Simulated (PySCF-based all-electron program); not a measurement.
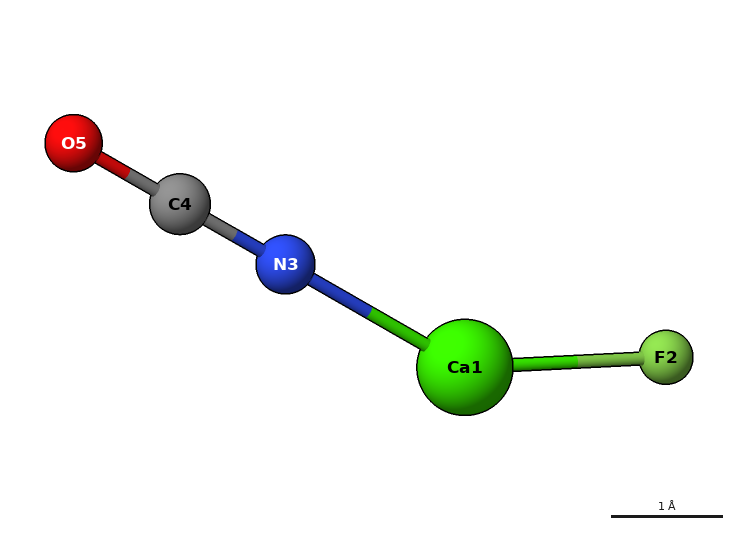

(Drawn from a calculation with PySCF-based all-electron program.)

Atoms carry their numbers in the input. Geometry: a fixed input geometry, not necessarily a minimum.

What are the angles F2–Ca1–N3, Ca1–N3–C4, N3–C4–O5?

| angle | degrees |
| --- | --- |
| F2–Ca1–N3 | 150.0 |
| Ca1–N3–C4 | 179.9 |
| N3–C4–O5 | 179.9 |
